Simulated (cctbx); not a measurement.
# Bonding in the diffraction of TiB

TiB (space group F4̄3m, No. 216), with a = 4.957 Å. Static structure factors of the conventional cell, from a PBE density from GPAW (a 550 eV cutoff and 8 × 8 × 8 k-points), are set against those of free spherical atoms at the same places. The geometry is the one relaxed with PBE. The right panel gives the relative changes of the structure factors for X-rays and for electrons, without the weakest reflections.

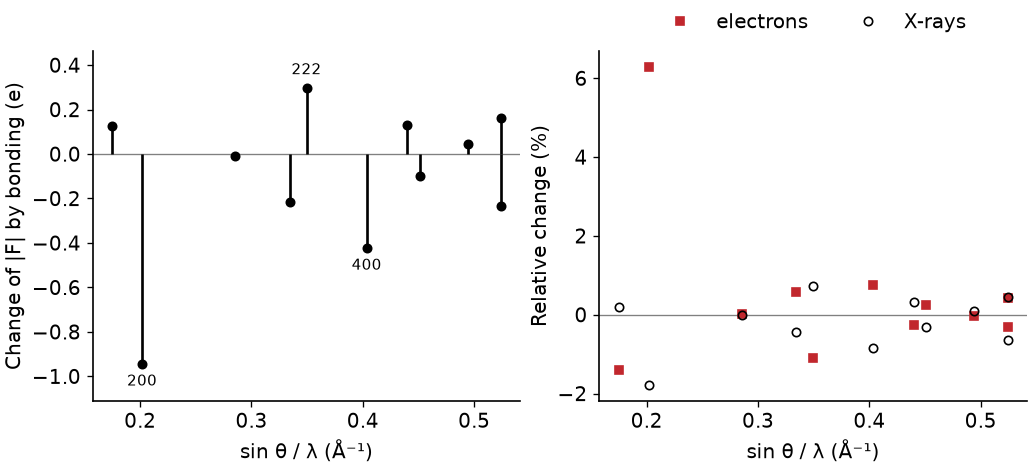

Among the reflections shown the largest change is on 200: |F| goes from 53.00 to 52.05 e, a change of −1.8 %. Electrons feel the nuclei and the electrons together, and at low angles the two nearly cancel, so the same change of density weighs more: for electrons the structure factor of 200 changes by 6.3 %, for X-rays by −1.8 %.

| reflection | d (Å) | free atoms (e) | crystal (e) | change (e) |
| --- | --- | --- | --- | --- |
| 111 | 2.862 | 68.21 | 68.33 | 0.126 |
| 200 | 2.478 | 53.00 | 52.05 | −0.945 |
| 220 | 1.752 | 62.49 | 62.48 | −0.009 |
| 311 | 1.495 | 49.83 | 49.62 | −0.214 |
| 222 | 1.431 | 40.66 | 40.96 | 0.298 |
| 400 | 1.239 | 49.90 | 49.47 | −0.424 |
| 331 | 1.137 | 41.00 | 41.13 | 0.130 |
| 420 | 1.108 | 33.34 | 33.23 | −0.101 |

The structure is taken as given: this run doesn't tell whether it is the form that the compound takes at room conditions.

Unless a measurement is named, the values are calculated.

Measured cost of this study's runs, whether or not they are used above (TiB), on shared hosts:

| program | run | level | atoms | k-mesh | cutoff | hardware | wall time |
| --- | --- | --- | --- | --- | --- | --- | --- |
| GPAW | SCF and density | PBE | 2 | 8×8×8 | 550 eV | 4 MPI ranks of Arm Neoverse V2 | 5 s |
| cctbx | structure factors | – | – | – | – | 1 thread of Arm Neoverse V2 | 0.25 s |

Each time is that of one step. Some steps read the files of earlier runs, which need not all be listed here.
